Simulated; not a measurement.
# NaMgF3: one candidate structure, part 2 of 3

Aim: relax NaMgF3 from this start, hexagonal perovskite (2H) type (P6_3/mmc, No. 194), and see where it ends.

DFT PBE, scalar-relativistic, plane waves, PAW.

## (3) Coarse relaxation

File input.yaml:

```yaml
crystal:
  lattice:
    - [5.3153730009, 0.0, 0.0]
    - [-2.6576865005, 4.6032480494, 0.0]
    - [0.0, 0.0, 4.5411978924]
  atoms:
    - { symbol: Na, position: [0.3333333333, 0.6666666667, 0.75] }
    - { symbol: Na, position: [0.6666666667, 0.3333333333, 0.25] }
    - { symbol: Mg, position: [0.0, 0.0, 0.5] }
    - { symbol: Mg, position: [0.0, 0.0, 0.0] }
    - { symbol: F, position: [0.146, 0.2919999999, 0.25] }
    - { symbol: F, position: [0.854, 0.146, 0.75] }
    - { symbol: F, position: [0.854, 0.7080000001, 0.75] }
    - { symbol: F, position: [0.146, 0.854, 0.25] }
    - { symbol: F, position: [0.7080000001, 0.854, 0.25] }
    - { symbol: F, position: [0.2919999999, 0.146, 0.75] }
basis:
  ecutwfc: 420
kpoints:
  mp_grid: { grid: [6, 6, 4] }
hamiltonian:
  xc: pbe
scf:
  occupations: { method: gaussian, width: 0.1 }
  lower_state_search: "off"
output:
  forces: true
  stress: true
  eigenvalues: true
relax:
  adjacent_minimum: "off"
  f_tol: 0.04
  max_steps: 70
  cell: { stress_tol: 0.4 }
```

Launch:

```bash
$ dft run input.yaml --threads 1 --pin off --max-ram 2560MiB --backend cpu --events-out ev --progress --plain --runs-dir out
```

Standard output:

```text
Warning: RAYON_NUM_THREADS=1 ignored (pool sized by the plan → 1); use --threads N
Engine: dft, aarch64-unknown-linux-gnu
Pseudopotentials: kind: paw
Pseudopotential: Na, paw, valence charge 9, recommended cutoff 420 eV (normal), Na.paw
Pseudopotential: Mg, paw, valence charge 10, recommended cutoff 420 eV (normal), Mg.paw
Pseudopotential: F, paw, valence charge 7, recommended cutoff 420 eV (normal), F.paw
Functional definition: PBE
  parameter kappa = 0.804
  parameter beta = 0.06672455060314922
  exchange = pbe_x(kappa = kappa, mu = beta*pi^2/3)
  correlation = pbe_c(beta = beta)
Crystal: 10 atoms, lattice volume = 111.114 Å³
Basis set: ecut = 420 eV, 2181 PW (Γ), exchange–correlation on 72×72×64 points (8 copies of the dense FFT grid, shifted against one another)
Bands: 50, of which v1, the nominal top of the filled ones, is band 40 counted from 1 (39 counted from 0)
Symmetry: 24 space group operations
Space group: P63/mmc (ITA 194), of the structure as read, at distance tolerance 4.8e-5 Å
k-points: 21 of 144
Non-local potential: Na, projectors of the file, l = 0: 3, l = 1: 2, l = 2: 1
Non-local potential: Mg, projectors of the file, l = 0: 3, l = 1: 2, l = 2: 1
Non-local potential: F, projectors of the file, l = 0: 2, l = 1: 2, l = 2: 1
PAW form: soft (Blöchl's): semilocal exchange-correlation on the pseudo side does not see the compensation charge
PAW one-centre angular grid: Na, 110 points (default); XC on 64 Gauss nodes
PAW one-centre angular grid: Mg, 110 points (default); XC on 64 Gauss nodes
PAW one-centre angular grid: F, 110 points (default); XC on 64 Gauss nodes
Initial density: superposition of atomic densities (neutral atoms: chi_scale 0, normalization atom), corrected by the library's trained network
Initial wavefunctions: pseudopotential atomic-orbital guess
Functional: x = pbe(κ = 0.804, μ = 0.2195149727645171), c = pbe(β = 0.06672455060314922)
SCF iter   1: F=—  HF=-11680.170905 eV  |F-HF|=—  |Δ(HF+E_count)|=         —  Δρ=2.45e-3  dr2=1.22e-2  ethr=1.77e-3  ⟨swp⟩=6.5  Hψ=4392  notcnv=0  defer=23
preconditioner: auto → Resta (q_TF=auto, 2.583 Å⁻¹)  ε∞=2.5  [insulator: Δε(μ)=6.522 eV  Ē_g=22.162 eV  σ=0.100 eV  W_gap=1.00  n_scr=26 (ndim 8)  ℏωp=27.3 eV  f_vac=0.200  D(μ)=0.00/eV (n_scr^D=0)  ε∞_Penn≈2.5]
SCF iter   2: F=—  HF=-11680.168286 eV  |F-HF|=—  |Δ(HF+E_count)|=   2.62e-3  Δρ=1.12e-3  dr2=2.90e-3  ethr=1.53e-5  ⟨swp⟩=2.0  Hψ=1662  notcnv=0  defer=32
SCF iter   3: F=—  HF=-11680.167812 eV  |F-HF|=—  |Δ(HF+E_count)|=   4.75e-4  Δρ=2.15e-4  dr2=5.88e-5  ethr=3.63e-6  ⟨swp⟩=2.0  Hψ=1346  notcnv=0  defer=32
SCF iter   4: F=—  HF=-11680.167632 eV  |F-HF|=—  |Δ(HF+E_count)|=   1.80e-4  Δρ=1.39e-4  dr2=1.15e-5  ethr=7.35e-8  ⟨swp⟩=2.0  Hψ=1780  notcnv=0  defer=32
SCF iter   5: F=—  HF=-11680.167628 eV  |F-HF|=—  |Δ(HF+E_count)|=   3.76e-6  Δρ=2.68e-5  dr2=6.23e-7  ethr=1.44e-8  ⟨swp⟩=2.0  Hψ=1590  notcnv=0  defer=32
SCF iter   6: F=-11680.167628 eV  HF=-11680.167628 eV  |F-HF|=1.58e-8  |Δ(HF+E_count)|=   3.97e-7  Δρ=5.78e-6  dr2=3.47e-8  ethr=1.25e-10  ⟨swp⟩=10.9  Hψ=5160  notcnv=0
SCF 1 converged in 6 iterations: F = -11680.167628 eV  dr2 = 3.47e-8
relax step   1: F+E_penalty+E_count = -11680.16762824 eV  Δ(F+E_penalty+E_count) = +0.000e0 eV  max|allowed force component| = 5.109e0 eV/Å  Δτ_max = 0.0000 Å  P = +35.630 GPa  Ω = 111.114 Å³  (6 SCF iters, dr2 threshold 1.00e-7 eV, accepted)
Crystal: 10 atoms, lattice volume = 114.551 Å³
Basis set: ecut = 420 eV, 2217 PW (Γ), exchange–correlation on 72×72×64 points (8 copies of the dense FFT grid, shifted against one another)
Initial density: handed on by an earlier stage of this run
Initial wavefunctions: those handed on with the density
iter 1 solved again at ethr=4.13e-5 eV; its pass at ethr=3.10e-3 eV (dr2=3.30e-2 eV) is discarded
SCF iter   1: F=—  HF=-11682.227170 eV  |F-HF|=—  |Δ(HF+E_count)|=         —  Δρ=8.38e-3  dr2=3.26e-2  ethr=4.13e-5  ⟨swp⟩=2.1  Hψ=5257  notcnv=0
preconditioner: auto → Resta (q_TF=auto, 2.570 Å⁻¹)  ε∞=2.5  [insulator: Δε(μ)=6.428 eV  Ē_g=21.858 eV  σ=0.100 eV  W_gap=1.00  n_scr=26 (ndim 8)  ℏωp=26.9 eV  f_vac=0.189  D(μ)=0.00/eV (n_scr^D=0)  ε∞_Penn≈2.5]
SCF iter   2: F=—  HF=-11682.215309 eV  |F-HF|=—  |Δ(HF+E_count)|=   1.19e-2  Δρ=3.30e-3  dr2=3.67e-3  ethr=4.07e-5  ⟨swp⟩=2.0  Hψ=1480  notcnv=0
SCF iter   3: F=—  HF=-11682.214215 eV  |F-HF|=—  |Δ(HF+E_count)|=   1.09e-3  Δρ=1.28e-3  dr2=7.84e-4  ethr=4.59e-6  ⟨swp⟩=2.0  Hψ=1668  notcnv=0
SCF iter   4: F=—  HF=-11682.214247 eV  |F-HF|=—  |Δ(HF+E_count)|=   3.23e-5  Δρ=1.71e-4  dr2=2.76e-5  ethr=9.80e-7  ⟨swp⟩=2.0  Hψ=1428  notcnv=0
SCF iter   5: F=—  HF=-11682.214259 eV  |F-HF|=—  |Δ(HF+E_count)|=   1.25e-5  Δρ=4.74e-5  dr2=2.12e-6  ethr=3.45e-8  ⟨swp⟩=2.1  Hψ=1459  notcnv=0
SCF iter   6: F=-11682.214262 eV  HF=-11682.214262 eV  |F-HF|=3.65e-8  |Δ(HF+E_count)|=   2.17e-6  Δρ=1.01e-5  dr2=6.03e-8  ethr=1.25e-9  ⟨swp⟩=7.5  Hψ=4721  notcnv=0
SCF 2 converged in 6 iterations: F = -11682.214262 eV  dr2 = 6.03e-8
relax step   2: F+E_penalty+E_count = -11682.21426168 eV  Δ(F+E_penalty+E_count) = -2.047e0 eV  max|allowed force component| = 3.055e0 eV/Å  Δτ_max = 0.0500 Å  P = +22.635 GPa  Ω = 114.551 Å³  energy of the carried Pulay correction = -1.241e-2 eV  (6 SCF iters, dr2 threshold 1.00e-6 eV, accepted)
Crystal: 10 atoms, lattice volume = 125.328 Å³
Basis set: ecut = 420 eV, 2435 PW (Γ), exchange–correlation on 72×72×64 points (8 copies of the dense FFT grid, shifted against one another)
iter 1 solved again at ethr=1.27e-4 eV; its pass at ethr=3.10e-3 eV (dr2=1.02e-1 eV) is discarded
SCF iter   1: F=—  HF=-11683.764118 eV  |F-HF|=—  |Δ(HF+E_count)|=         —  Δρ=1.09e-2  dr2=9.88e-2  ethr=1.27e-4  ⟨swp⟩=2.1  Hψ=5076  notcnv=0
preconditioner: auto → Resta (q_TF=auto, 2.532 Å⁻¹)  ε∞=2.5  [insulator: Δε(μ)=6.051 eV  Ē_g=21.047 eV  σ=0.100 eV  W_gap=1.00  n_scr=26 (ndim 8)  ℏωp=25.7 eV  f_vac=0.211  D(μ)=0.00/eV (n_scr^D=0)  ε∞_Penn≈2.5]
SCF iter   2: F=—  HF=-11683.723385 eV  |F-HF|=—  |Δ(HF+E_count)|=   4.07e-2  Δρ=4.59e-3  dr2=2.22e-2  ethr=1.23e-4  ⟨swp⟩=3.0  Hψ=2080  notcnv=0
SCF iter   3: F=—  HF=-11683.715435 eV  |F-HF|=—  |Δ(HF+E_count)|=   7.95e-3  Δρ=2.04e-3  dr2=3.22e-3  ethr=2.77e-5  ⟨swp⟩=2.4  Hψ=1763  notcnv=0
SCF iter   4: F=—  HF=-11683.714815 eV  |F-HF|=—  |Δ(HF+E_count)|=   6.20e-4  Δρ=4.40e-4  dr2=1.90e-4  ethr=4.02e-6  ⟨swp⟩=2.0  Hψ=1535  notcnv=0
SCF iter   5: F=—  HF=-11683.716017 eV  |F-HF|=—  |Δ(HF+E_count)|=   1.20e-3  Δρ=1.25e-4  dr2=1.41e-5  ethr=2.37e-7  ⟨swp⟩=2.0  Hψ=1527  notcnv=0
SCF iter   6: F=-11683.716035 eV  HF=-11683.716035 eV  |F-HF|=7.43e-7  |Δ(HF+E_count)|=   1.80e-5  Δρ=2.41e-5  dr2=4.07e-7  ethr=1.25e-9  ⟨swp⟩=6.3  Hψ=5391  notcnv=0
SCF 3 converged in 6 iterations: F = -11683.716035 eV  dr2 = 4.07e-7
relax step   3: F+E_penalty+E_count = -11683.71603540 eV  Δ(F+E_penalty+E_count) = -1.502e0 eV  max|allowed force component| = 9.295e-1 eV/Å  Δτ_max = 0.0436 Å  P = +6.230 GPa  Ω = 125.328 Å³  energy of the carried Pulay correction = -4.898e-2 eV  (6 SCF iters, dr2 threshold 1.00e-6 eV, accepted)
[... 11 lines left out ...]
relax step   4: F+E_penalty+E_count = -11683.91331006 eV  Δ(F+E_penalty+E_count) = -1.973e-1 eV  max|allowed force component| = 1.637e-1 eV/Å  Δτ_max = 0.0352 Å  P = +1.471 GPa  Ω = 127.432 Å³  energy of the carried Pulay correction = -5.574e-2 eV  (6 SCF iters, dr2 threshold 1.00e-6 eV, accepted)
[... 10 lines left out ...]
relax step   5: F+E_penalty+E_count = -11683.91640839 eV  Δ(F+E_penalty+E_count) = -3.098e-3 eV  max|allowed force component| = 3.055e-2 eV/Å  Δτ_max = 0.0009 Å  P = -0.103 GPa  Ω = 129.338 Å³  energy of the carried Pulay correction = -6.176e-2 eV  (5 SCF iters, dr2 threshold 1.00e-6 eV, accepted)
[... 11 lines left out ...]
relax step   6: F+E_penalty+E_count = -11684.15603501 eV  Δ(F+E_penalty+E_count) = -2.396e-1 eV  max|allowed force component| = 2.940e-2 eV/Å  Δτ_max = 0.0000 Å  P = +2.766 GPa  Ω = 129.338 Å³  stress off target by 4.80e0 GPa  SCF on the basis re-selected at this cell (its energy is not comparable with the rows above)  (6 SCF iters)
[... 12 lines left out ...]
relax step   7: F+E_penalty+E_count = -11684.20433535 eV  Δ(F+E_penalty+E_count) = -4.830e-2 eV  max|allowed force component| = 8.541e-2 eV/Å  Δτ_max = 0.0184 Å  P = +1.361 GPa  Ω = 133.701 Å³  energy of the carried Pulay correction = -1.686e-2 eV  (6 SCF iters, dr2 threshold 1.00e-6 eV, accepted)
[... 11 lines left out ...]
relax step   8: F+E_penalty+E_count = -11684.19520551 eV  Δ(F+E_penalty+E_count) = +9.130e-3 eV  max|allowed force component| = 2.945e-3 eV/Å  Δτ_max = 0.0103 Å  P = -0.128 GPa  Ω = 138.030 Å³  energy of the carried Pulay correction = -3.942e-2 eV  (6 SCF iters, dr2 threshold 1.00e-6 eV, accepted)
iter 1 solved again at ethr=3.37e-7 eV; its pass at ethr=3.10e-3 eV (dr2=2.70e-4 eV) is discarded
SCF iter   1: F=—  HF=-11684.233006 eV  |F-HF|=—  |Δ(HF+E_count)|=         —  Δρ=9.55e-4  dr2=1.69e-4  ethr=3.37e-7  ⟨swp⟩=3.0  Hψ=6783  notcnv=0
preconditioner: auto → Resta (q_TF=auto, 2.491 Å⁻¹)  ε∞=2.5  [insulator: Δε(μ)=5.553 eV  Ē_g=20.270 eV  σ=0.100 eV  W_gap=1.00  n_scr=28 (ndim 8)  ℏωp=24.5 eV  f_vac=0.221  D(μ)=0.00/eV (n_scr^D=0)  ε∞_Penn≈2.5]
SCF iter   2: F=—  HF=-11684.238470 eV  |F-HF|=—  |Δ(HF+E_count)|=   5.46e-3  Δρ=4.13e-4  dr2=4.33e-5  ethr=2.12e-7  ⟨swp⟩=2.0  Hψ=1554  notcnv=0
SCF iter   3: F=—  HF=-11684.240102 eV  |F-HF|=—  |Δ(HF+E_count)|=   1.63e-3  Δρ=1.95e-4  dr2=5.93e-6  ethr=5.41e-8  ⟨swp⟩=2.0  Hψ=1333  notcnv=0
SCF iter   4: F=—  HF=-11684.240478 eV  |F-HF|=—  |Δ(HF+E_count)|=   3.77e-4  Δρ=5.36e-6  dr2=3.08e-8  ethr=7.42e-9  ⟨swp⟩=2.0  Hψ=1680  notcnv=0
SCF iter   5: F=-11684.240478 eV  HF=-11684.240478 eV  |F-HF|=1.51e-9  |Δ(HF+E_count)|=   8.19e-8  Δρ=1.14e-6  dr2=2.10e-9  ethr=8.00e-12  ⟨swp⟩=6.9  Hψ=4367  notcnv=0
SCF 9 converged in 5 iterations: F = -11684.240478 eV  dr2 = 2.10e-9
relax step   9: F+E_penalty+E_count = -11684.24047830 eV  Δ(F+E_penalty+E_count) = -4.527e-2 eV  max|allowed force component| = 3.033e-3 eV/Å  Δτ_max = 0.0000 Å  P = +0.060 GPa  Ω = 138.030 Å³  stress off target by 7.30e-2 GPa  SCF on the basis re-selected at this cell (its energy is not comparable with the rows above)  (5 SCF iters)
basis re-selected at this cell: Δ(F+E_penalty+E_count) = -4.527e-2 eV, ΔP = +0.188 GPa vs the last step (what re-selecting the basis moved, of the pressure what is left beyond the Pulay correction that the steps carried, after the strain that the cell walked since its last selection, with what the two solves' SCF thresholds leave and, on support functions, any second-order correction that the steps lacked; it is no measure of the basis error at this ecutwfc). This SCF's stress stands 7.30e-2 GPa from its target on what of the cell is left free (relax.cell.stress_tol is 4.00e-1 GPa) and its largest allowed force component is 3.03e-3 eV/Å (relax.f_tol is 4.00e-2 eV/Å): within both
SCF converged after 5 iterations
Free energy (F): -11684.240478 eV
Harris-Foulkes:  -11684.240478 eV  (|F-HF|=1.51e-9)
Internal energy: -11684.240478 eV  (E = F + TS)
E sigma→0 (E₀):  -11684.240478 eV
Fermi energy:    3.328854 eV
--- Per-component energies (eV) ---
  E_band       = -1414.034398
  E_kinetic    = 1641.389203
  E_local      = -9972.897269  (includes V_loc(G=0)·N_el)
  E_nonlocal   = 859.434530
  E_hartree    = 3691.879387
  E_xc         = -620.280610
  E_vxc        = -795.736556  (∫ρ·V_xc dr)
  E_paw        = -2313.436689  (= ΣΔE_a)
  E_vpaw       = -529.998624  (= ΣTr[D̂ρ^β])
  E_aug_tail   = 0.012119  (compensation charges beyond the density's cutoff)
  E_ewald      = -4970.341149
  E_smearing   = -0.000000  (= −TS)
  E_closure    = 0.000000  (closes the sum)
  Σ components = -11684.240478   (vs F -11684.240478, Δ=0.00e0)
--- Forces (eV/Å), atoms counted from 1 ---
  atom   1  Na     0.00000000    -0.00000000     0.00000000
  atom   2  Na    -0.00000000     0.00000000    -0.00000000
  atom   3  Mg    -0.00000000     0.00000000     0.00000000
  atom   4  Mg     0.00000000     0.00000000     0.00000000
  atom   5  F     -0.00000000     0.00303264    -0.00000000
  atom   6  F     -0.00262634     0.00151632    -0.00000000
  atom   7  F      0.00000000    -0.00303264     0.00000000
  atom   8  F      0.00262634    -0.00151632     0.00000000
  atom   9  F     -0.00262634    -0.00151632     0.00000000
  atom  10  F      0.00262634     0.00151632    -0.00000000
  max |Σ_I F_I| component: 8.67e-19 eV/Å
--- Stress (GPa, compression-positive) ---
        0.053029      -0.000000      -0.000000
        0.000000       0.053029       0.000000
       -0.000000       0.000000       0.073025
  P = ⅓ Tr σ = 0.0597 GPa (0.597 kbar)
--- Band table (eV; the first three rows and the last of 21) ---
  k-point 0: bands = ["-70.4083", "-70.3927", "-48.0794", "-48.0790", "-37.2691", "-37.1741", "-37.1741", "-37.1478", "-37.1478", "-37.1061", "-19.9977", "-19.9917", "-19.9820", "-19.9820", "-19.9789", "-19.9789", "-19.5968", "-19.2074", "-18.9439", "-18.9439", "-18.8751", "-18.8751", "-2.4968", "-2.2761", "-1.9886", "-1.3271", "-1.3271", "-1.0488", "-1.0488", "-1.0456", "-1.0456", "-0.3279", "-0.3279", "-0.1874", "0.2521", "0.3735", "0.3735", "0.4160", "0.4160", "0.5549", "6.1028", "10.4603", "11.6985", "12.5295", "12.5295", "12.7326", "12.7326", "13.6580", "14.0848", "14.3156"]
  k-point 1: bands = ["-70.4060", "-70.3950", "-48.0794", "-48.0791", "-37.2455", "-37.1702", "-37.1702", "-37.1517", "-37.1517", "-37.1302", "-19.9995", "-19.9967", "-19.9811", "-19.9811", "-19.9790", "-19.9790", "-19.5369", "-19.2631", "-18.9343", "-18.9343", "-18.8856", "-18.8856", "-2.4403", "-2.2419", "-1.8406", "-1.4737", "-1.4737", "-1.2264", "-1.2264", "-0.7482", "-0.7482", "-0.5539", "-0.2929", "-0.2929", "0.2950", "0.3875", "0.3875", "0.4281", "0.4281", "0.5093", "6.6769", "9.5045", "11.9754", "12.7525", "12.7525", "12.8100", "12.8100", "13.3432", "13.9475", "13.9475"]
  k-point 2: bands = ["-70.4005", "-70.4005", "-48.0792", "-48.0792", "-37.1880", "-37.1880", "-37.1610", "-37.1610", "-37.1610", "-37.1610", "-20.0012", "-20.0012", "-19.9796", "-19.9796", "-19.9796", "-19.9796", "-19.3982", "-19.3982", "-18.9104", "-18.9104", "-18.9104", "-18.9104", "-2.3176", "-2.3176", "-1.4570", "-1.4570", "-1.4570", "-1.4570", "-1.2779", "-1.2779", "-0.4089", "-0.4089", "-0.4089", "-0.4089", "0.4008", "0.4008", "0.4200", "0.4200", "0.4200", "0.4200", "8.0035", "8.0035", "12.4208", "12.4208", "12.9997", "12.9997", "12.9997", "12.9997", "13.9633", "13.9633"]
  k-point 20: bands = ["-70.4005", "-70.4005", "-48.0792", "-48.0792", "-37.1880", "-37.1880", "-37.1610", "-37.1610", "-37.1610", "-37.1610", "-20.0078", "-20.0078", "-20.0048", "-20.0048", "-19.9857", "-19.9857", "-19.2836", "-19.2836", "-18.9890", "-18.9890", "-18.9124", "-18.9124", "-1.8571", "-1.8571", "-1.5307", "-1.5307", "-1.2622", "-1.2622", "-0.9768", "-0.9768", "-0.6668", "-0.6668", "-0.3639", "-0.3639", "0.0342", "0.0342", "0.0454", "0.0454", "0.1001", "0.1001", "9.6583", "9.6583", "10.2034", "10.2034", "10.9946", "10.9946", "14.7650", "14.7650", "14.9913", "14.9913"]
--- Relaxed structure (7 steps of the walk, 7 accepted, 2 SCFs on fresh bases) ---
  F+E_penalty+E_count = -11684.24047830 eV   max|allowed force component| = 3.033e-3 eV/Å   (the final SCF, on the basis selected at the relaxed cell)
  cell:  # Å, volume = 138.0301 Å³
    - [5.522263691024803, 2.9991052540898066e-11, -2.058392185328237e-33]
    - [-2.7611318455383747, 4.782420642808904, 2.915602622841668e-34]
    - [3.032053166940733e-35, -6.064106333881467e-34, 5.226476451156691]
  atoms:
    - { symbol: Na, position: [0.3333333333333332, 0.6666666666666666, 0.7499999999999999] }
    - { symbol: Na, position: [0.6666666666666667, 0.3333333333333333, 0.24999999999999997] }
    - { symbol: Mg, position: [-2.364900174621366e-19, -2.037332920439596e-19, 0.49999999999999994] }
    - { symbol: Mg, position: [-2.364900174621364e-19, -2.0373329204395938e-19, -1.3297364100415555e-34] }
    - { symbol: F, position: [0.1569686571658215, 0.31393731433164307, 0.24999999999999997] }
    - { symbol: F, position: [0.8430313428341787, 0.15696865716582156, 0.7499999999999999] }
    - { symbol: F, position: [0.8430313428341782, 0.6860626856683567, 0.7499999999999999] }
    - { symbol: F, position: [0.15696865716582142, 0.8430313428341784, 0.24999999999999997] }
    - { symbol: F, position: [0.6860626856683567, 0.8430313428341782, 0.24999999999999997] }
    - { symbol: F, position: [0.31393731433164307, 0.15696865716582153, 0.7499999999999999] }
```

It took 51 s on 1 thread of Arm Neoverse V2, shared host; peak memory 0.43 GiB.

Step by step:

```csv
step,E - E(step 1) (eV/cell),largest force component (eV/Å),pressure (GPa),volume (Å³)
1,0.0000,5.1094,35.63,111.11
2,-2.0466,3.0552,22.63,114.55
3,-3.5484,0.9295,6.23,125.33
4,-3.7457,0.1637,1.47,127.43
5,-3.7488,0.0305,-0.10,129.34
6,-3.9884,0.0294,2.77,129.34
7,-4.0367,0.0854,1.36,133.70
8,-4.0276,0.0029,-0.13,138.03
9,-4.0729,0.0030,0.06,138.03
```

Step 1 is the start. Steps 6, 9 each repeat the geometry before them on a plane-wave basis chosen anew, so the energy can jump there without any move. The walk judges its steps with a correction for the finite basis (Pulay term) that this column leaves out, so accepted steps can climb here and lower ones be refused.

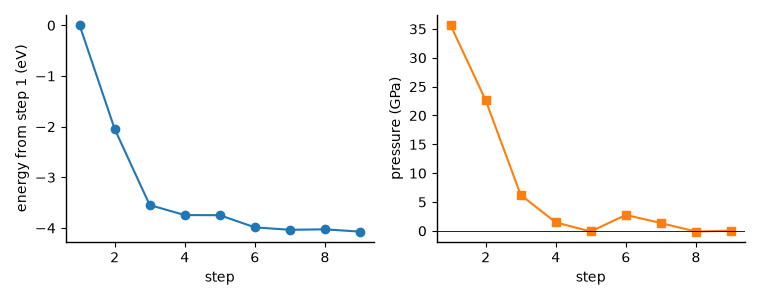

Energy and pressure along the relaxation.

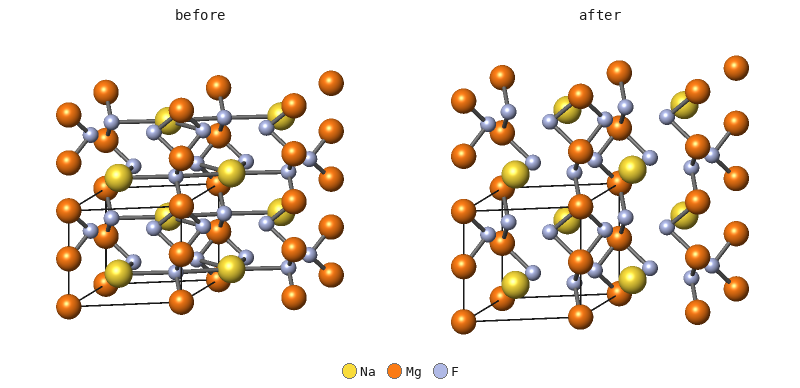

Before and after, at one scale.

|  | before | after | change |
| --- | --- | --- | --- |
| a (Å) | 5.315 | 5.522 | +3.9 % |
| b (Å) | 5.315 | 5.522 | +3.9 % |
| c (Å) | 4.541 | 5.226 | +15.1 % |
| volume (Å³/atom) | 11.11 | 13.80 | +24.2 % |
| shortest distance (Å) | 1.759 | 1.990 | +13.1 % |
| space group (0.01 Å) | P6_3/mmc | P6_3/mmc | same |

The run keeps the 24 symmetry operations of the start, so it could not have lowered the symmetry.

(Continued in part 3 of 3.)
